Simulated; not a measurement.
# BiSe2: a trial structure relaxed

Where does BiSe2 go from the start given, anatase type (I4_1/amd, No. 141)?

Program: an electronic-structure code. Level of theory: DFT PBE, scalar-relativistic, plane waves, PAW. These are calculated values, not measurements.

## (1) Starting point

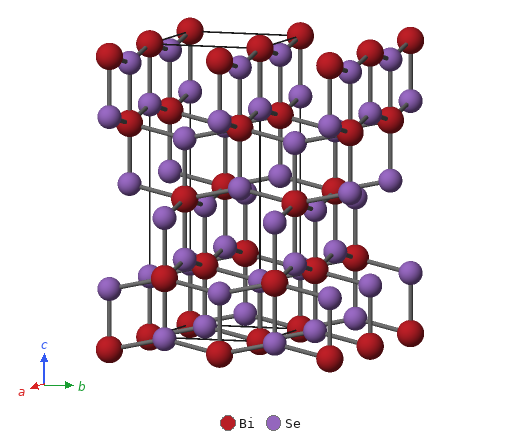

Start, viewed slightly off an axis; bismuth red, selenium purple. 2×2×1 cells are drawn. Atoms on the faces are drawn again on the opposite ones. The cell drawn here is the conventional one.

As a file:

```cif
data_structure
_symmetry_space_group_name_H-M 'P 1'
_symmetry_Int_Tables_number 1
_cell_length_a 7.5178
_cell_length_b 7.5178
_cell_length_c 7.5178
_cell_angle_alpha 139.426
_cell_angle_beta 139.426
_cell_angle_gamma 58.726
_cell_volume 178.06
loop_
_atom_site_label
_atom_site_type_symbol
_atom_site_fract_x
_atom_site_fract_y
_atom_site_fract_z
_atom_site_occupancy
Bi1 Bi 0.00000 0.00000 0.00000 1
Bi2 Bi 0.75000 0.25000 0.50000 1
Se1 Se 0.20660 0.20660 0.00000 1
Se2 Se 0.95660 0.45660 0.50000 1
Se3 Se 0.54340 0.04340 0.50000 1
Se4 Se 0.79340 0.79340 0.00000 1
```

## (2) Probe: one point at the start

input.yaml reads:

```yaml
crystal:
  lattice:
    - [-2.6065903962, 2.6065903962, 6.5519421478]
    - [2.6065903962, -2.6065903962, 6.5519421478]
    - [2.6065903962, 2.6065903962, -6.5519421478]
  atoms:
    - { symbol: Bi, position: [0.0, 0.0, 0.0] }
    - { symbol: Bi, position: [0.75, 0.25, 0.5] }
    - { symbol: Se, position: [0.2066, 0.2066, 0.0] }
    - { symbol: Se, position: [0.9566, 0.4566, 0.5] }
    - { symbol: Se, position: [0.5434, 0.0434, 0.5] }
    - { symbol: Se, position: [0.7934, 0.7934, 0.0] }
basis:
  ecutwfc: 420
kpoints:
  mp_grid: { grid: [6, 6, 6] }
hamiltonian:
  xc: pbe
scf:
  occupations: { method: gaussian, width: 0.1 }
  lower_state_search: "off"
output:
  forces: true
  stress: true
  eigenvalues: true
```

The run is started by

```sh
dft run input.yaml --threads 1 --pin off --max-ram 2560MiB --backend cpu --events-out ev --progress --plain --runs-dir out
```

Log, shortened:

```text
[...]
SCF converged after 6 iterations
Free energy (F): -46667.576786 eV
[...]
E sigma→0 (E₀):  -46667.565225 eV
Entropy (-TS):   -0.023122 eV (-3.854 meV/atom)
Fermi energy:    7.461770 eV
[...]
--- Forces (eV/Å), atoms counted from 1 ---
  atom   1  Bi     0.00000000    -0.00000000     0.00000000
  atom   2  Bi    -0.00000000     0.00000000    -0.00000000
  atom   3  Se    -0.00000000     0.00000000     0.50331078
  atom   4  Se     0.00000000     0.00000000     0.50331078
  atom   5  Se     0.00000000     0.00000000    -0.50331078
  atom   6  Se    -0.00000000     0.00000000    -0.50331078
[...]
--- Stress (GPa, compression-positive) ---
       13.758192       0.000000       0.000000
        0.000000      13.758192      -0.000000
        0.000000      -0.000000      12.582770
  P = ⅓ Tr σ = 13.3664 GPa (133.664 kbar)
--- Band table (eV; the first three rows and the last of 30) ---
[...]
```

Wall time 10 s (1 thread of Intel Xeon 6975P-C (Granite Rapids), shared host); peak memory 0.56 GiB.

Read-out: pressure 13.4 GPa, largest force 0.50 eV/Å, gap on this mesh none (metal). With stress or forces this large, a rough relaxation on a coarse mesh goes ahead of the careful one.

(Continued in part 2 of 3.)
